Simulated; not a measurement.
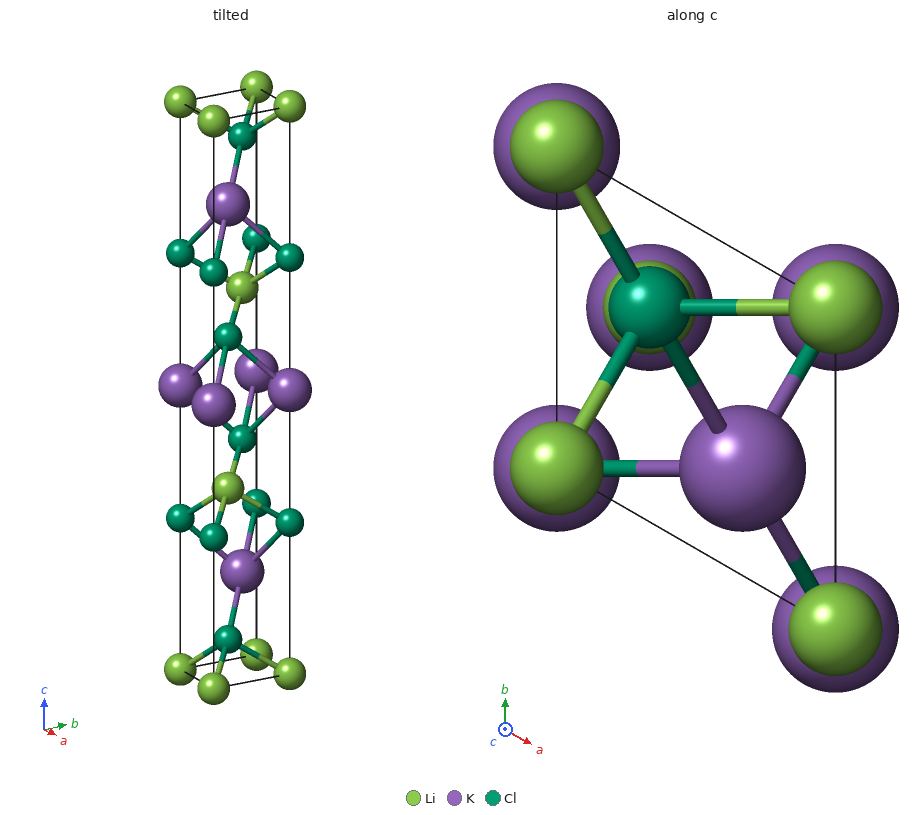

View slightly off an axis and along the c axis, drawn as a ball-and-stick model. The wireframe shows the conventional unit cell.

KLiCl₂, α-NaFeO₂ type, space group R-3m (No. 166), a = 3.790 Å, b = 3.790 Å, c = 19.491 Å, α = 90.00°, β = 90.00°, γ = 120.00°. Provenance: a structure type filled with these elements by a generator (whether the compound takes this form wasn't checked). The cell was then strained or its atoms displaced on purpose. A calculation with the program used it as input.

This one geometry was computed with an electronic-structure code (DFT, plane waves, PAW) at three levels of theory: HSE06, PBE and r2SCAN. It was relaxed with r2SCAN and then strained.

How does the band gap change with the level of theory?

Answer. PBE: a gap of 5.81 eV, direct; r2SCAN: a gap of 6.49 eV, direct; HSE06: a gap of 7.18 eV, direct.

Collect the results in a table.

Answer.
| level | cutoff (eV) | k-mesh of the run's cell | gap (eV) | pressure (GPa) |
| --- | --- | --- | --- | --- |
| HSE06 | 420 | 6×6×6 | 7.18 | 5.3 |
| PBE | 420 | 8×8×8 | 5.81 | 5.8 |
| r2SCAN | 500 | 8×8×8 | 6.49 | 5.1 |

Gaps are taken on the k-mesh, the band path or extra points of each run.

Wall times with 4 atoms in the input: PBE single point, 3.9 s; r2SCAN single point, 7.4 s; HSE06 single point, 4.7 min. They ran on 4 threads (processor not recorded). The times give a sense of scale, and aren't a controlled comparison. The program was a development build.
